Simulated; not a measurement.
**Single-point calculation of WS₂**

System: WS₂ (slab, 6 atoms in the cell).
Method: DFT, r2SCAN, plane waves, PAW.

The geometry comes from this level: r2scan-rvv10. It belongs to a series of runs on one base structure; here: scf.eigensolver.kind = dense.

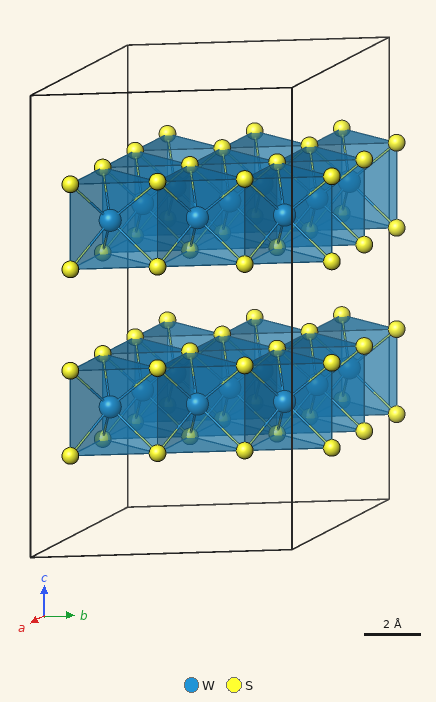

**Figure 1.** The structure as given in the input (polyhedral view of the 3 × 3 repeat of the cell, with the vacuum cut short, seen slightly off an axis; polyhedra are completed across the faces of the cell).

## Input file
```yaml
crystal:
  lattice:
    - [3.1688643497, 0.0, 0.0]
    - [-1.5844321748, 2.744317028, 0.0]
    - [0.0, 0.0, 43.9001414432]
  atoms:
    - { symbol: W, position: [0.3333333333, 0.6666666667, 0.2408848066] }
    - { symbol: S, position: [0.6666666667, 0.3333333333, 0.2764853146] }
    - { symbol: S, position: [0.6666666667, 0.3333333333, 0.2052855717] }
    - { symbol: W, position: [0.3333333333, 0.6666666667, 0.3969263503] }
    - { symbol: S, position: [0.6666666667, 0.3333333333, 0.4325255851] }
    - { symbol: S, position: [0.6666666667, 0.3333333333, 0.3613258422] }
  periodic: [true, true, false]
kpoints:
  mp_grid: { grid: [6, 6, 1] }
hamiltonian:
  xc: r2scan
scf:
  occupations: { method: fixed }
  n_extra_bands: 5
  eigensolver: { kind: dense }
output:
  forces: true
  stress: true
  eigenvalues: true
```

Machine: 4 threads of Arm Neoverse N1, 60 GiB of memory available, shared host.

Run as:
```bash
dft run input.yaml --threads 4 --pin off --max-ram 4608MiB --backend cpu --events-out ev --progress --plain --runs-dir out
```

## What the program printed
```
scf.n_extra_bands = 5 over 26 filled bands (N_el = 52.0): the run solves 31 bands
Engine: dft, aarch64-unknown-linux-gnu
Pseudopotentials: kind: paw
Pseudopotential: W, paw, valence charge 14, recommended cutoff 500 eV (meta_gga), W.paw
Pseudopotential: S, paw, valence charge 6, recommended cutoff 500 eV (meta_gga), S.paw
Functional definition: r2SCAN
  parameter k0 = 0.174
  parameter k1 = 0.065
  parameter a1 = 4.9479
  exchange = r2scan_x(k0 = k0, k1 = k1, a1 = a1)
  correlation = r2scan_c
Error: memory limit exceeded: the `scf loop` phase needs 39.62 GiB against the run's memory maximum of 4.50 GiB; largest carriers: dense eigenproblem work in flight 28.83 GiB, dense eigenproblem matrices 9.79 GiB, unmodelled-tail allowance 0.36 GiB, ion tables 0.25 GiB, projector tables 0.13 GiB; this run sums exchange and correlation above basis.xc_grid: 1 (its plan line states the level, which a resume's fixed deck keeps): xc box scratch, where this phase holds it, is freed by typing basis.xc_grid: 1 where that is served, the dense box, on which forces and the stress change with where the atoms sit on the grid; above 1 it holds sets of fields, each of the dense FFT grid's size, one where xc_sum_sets_ram_shed is told, and more where that grid is small for the threads, which a lower --threads can ease, or where more sets divide its points along the first axis more evenly among the threads; basis.xc_grid: 2 can take less where it holds more than four sets; beside a kernel that the sum folds it holds no such fields, which stand under nonlocal-correlation fold; on files that bring a core charge a lower level frees more under converged xc re-evaluation or converged xc re-evaluation excess, where this phase holds it, and far more under ion tables or, behind the SCF, source scf tables, which hold that charge on the exchange–correlation grid, the cube of the level in points for each point of the dense grid (where the key is left out runs that use forces, runs that use the stress, dielectric runs by a finite field, finite-displacement phonons, runs of phonons.displacement_patterns under a GGA or a meta-GGA, phonons by method: dfpt, dielectric runs by the response, runs on support functions, runs on PAW files under a meta-GGA or a hybrid on one, runs at kind: all_electron or under a hybrid on a GGA, runs under a text's formulas of a gradient, and runs on PAW files that evaluate rPW86 or Becke's exchange or LYP's correlation can take a finer level, which can go by the root key accuracy; a number is taken as typed; a frozen pass over a finer state takes that state's level too); a lower level also moves a phonon response's frequencies, a U that a linear-response series measures and a field's Born charges, by the response (dielectric, § Limitations, in the input reference) or by a finite field; with basis.ecutrho_ratio left out a phonons.method: dfpt run under a GGA can take a denser grid at level 1, and more memory; under checkpoint.post_process_only, output.atomic_orbital_hamiltonian's pass stands at its saved state's level: that level is lowered only in the run that saves the state, and a lower --threads takes less chiefly on a dense grid that is small for the threads; wavefunction blocks cannot be spilled: the dense eigensolver keeps every wavefunction block in memory
with nothing else changed it takes a maximum of at least 39.62 GiB, with nothing to spare, and 43.58 GiB leaves up to a tenth: --max-ram 43.58GiB where that set the maximum, else more of the term that did, and with no share typed, where 43.58 GiB is over 0.88 of the host's memory or its container's limit, a share of 0.88 or more that holds the maximum too (--max-ram-frac F), where one does; The budget is ten elevenths of this run's memory maximum, which was set by `override`, `--max-ram`. Only more of that lifts it, as far as the next of its terms, where there is one: `probe`, the memory found free on the host or within its container's limit (plus what this process already holds); `hard-limit-fraction`, `--max-ram-frac`'s share of the host's memory or its container's limit, at most the whole. Or run on fewer --threads (every phase holds memory for each worker), or reduce the deck (k-points, bands, cutoff, basis.xc_grid; a resume cannot: its deck is fixed); --dry-run prints the memory plan (there is none under scf.eigensolver.kind: dense, nor of a phonons: deck that is refused for the q-mesh of its integrals; under relax.cell it leaves out what runs after the relaxation; the manual's page Python interface lists what else it leaves out, under The engine at run.memory_plan())
```

## Outcome

- outcome: refused by the program

## Diagnosis

Settings chosen away from the usual ones: scf.eigensolver.kind = dense. The program refused the input: “memory limit exceeded: the `scf loop` phase needs 39.62 GiB against the run's memory maximum of 4.50 GiB; largest carriers: dense eigenproblem work in flight 28.83 GiB, dense eigenproblem matrices 9.79 GiB, unmodelled-tail allowance 0.36 GiB, ion tables 0.25 GiB, projector tables 0.13 GiB …”

Cost: the run behind this (6 atoms in its input) lasted 0.4 s of wall time on 4 threads of Arm Neoverse N1. The machine was shared with other jobs. The program was a development build.
